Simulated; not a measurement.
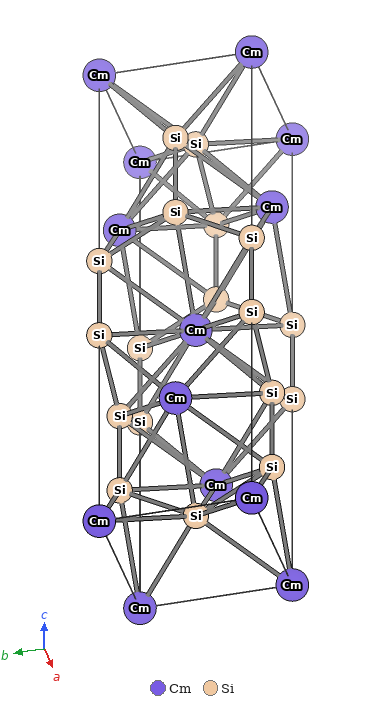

The image is a ball-and-stick drawing of a crystal, viewed from a general direction. The edges of the conventional unit cell are marked.

Edges and angles: a = 4.044 Å, b = 4.044 Å, c = 13.936 Å, α = 90.00°, β = 90.00°, γ = 90.00°.

Bond cut-offs: Cm–Si up to 3.64 Å, Si–Si up to 2.58 Å (cut-off distances).

Determine the stoichiometry.

CmSi2. The cell holds 4 Cm, 8 Si, counting shared atoms by their share.

Which of the Bravais lattices applies?

Body-centred tetragonal.

What is the Hermann-Mauguin symbol of the space group?

I4_1/amd (No. 141), with Cm on 4a and Si on 8e.

How is Cm coordinated?

Twelve Si at about 3.1 Å.

It derives from a structure type known for this compound. It was relaxed with DFT PBEsol, scalar-relativistic, plane waves, PAW under a constraint or pressure on the cell, so some stress remains.

Cost: a run of the PBEsol fixed-volume relaxation behind this (6 atoms in its input) took 19 s on 4 threads of Arm Neoverse V1, with a peak memory of 0.61 GiB. The host was shared with other jobs. The program was a development build.
